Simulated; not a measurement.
```sh
dft run in.yaml --threads 2 --pin off --events-out ev --progress --plain --max-ram 4352MiB
```

```yaml
crystal:
  periodic: [false, false, false]
  atoms:
    - {symbol: F, position_ang: [-0.666251, 2.457777, -1.182376]}
    - {symbol: C, position_ang: [0.907767, -2.846124, 0.265041]}
    - {symbol: Al, position_ang: [0.277847, -1.066469, 0.596697]}
    - {symbol: F, position_ang: [0.037440, 0.145262, -0.620056]}
    - {symbol: H, position_ang: [-0.398472, 1.571306, -0.952646]}
    - {symbol: H, position_ang: [-0.115450, -0.445206, 2.033458]}
basis:
  gaussian: {orbitals: "def2-TZVPPD.json"}
total_charge: -1
correlation: {method: ccsd_t}
```

Work out the structure from the coordinates.

It has 6 atoms: 1 carbon, 2 hydrogen, 1 aluminium and 2 fluorine (CH2AlF2(-)). Judged by distances it falls into 2 fragments: HF, CHAlF. This geometry has Cs symmetry. All atoms lie on one plane. Coordination: 1 Al trigonal planar.

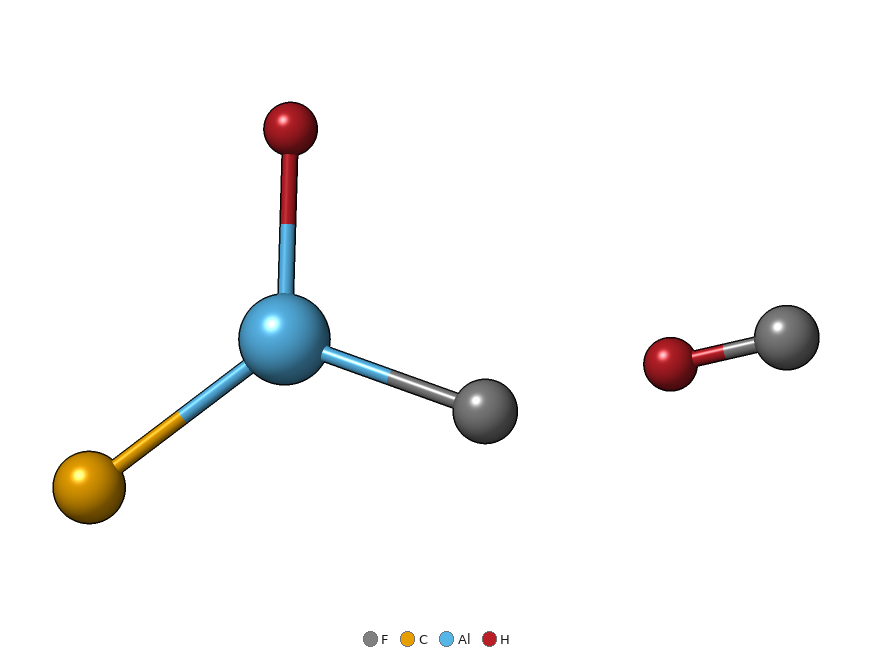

Timing: the CCSD(T)/def2-TZVPPD run behind this (6 atoms in its input) took 95 s of wall time on 2 threads of Arm Neoverse V1. The host was shared with other jobs. The program was a development build.
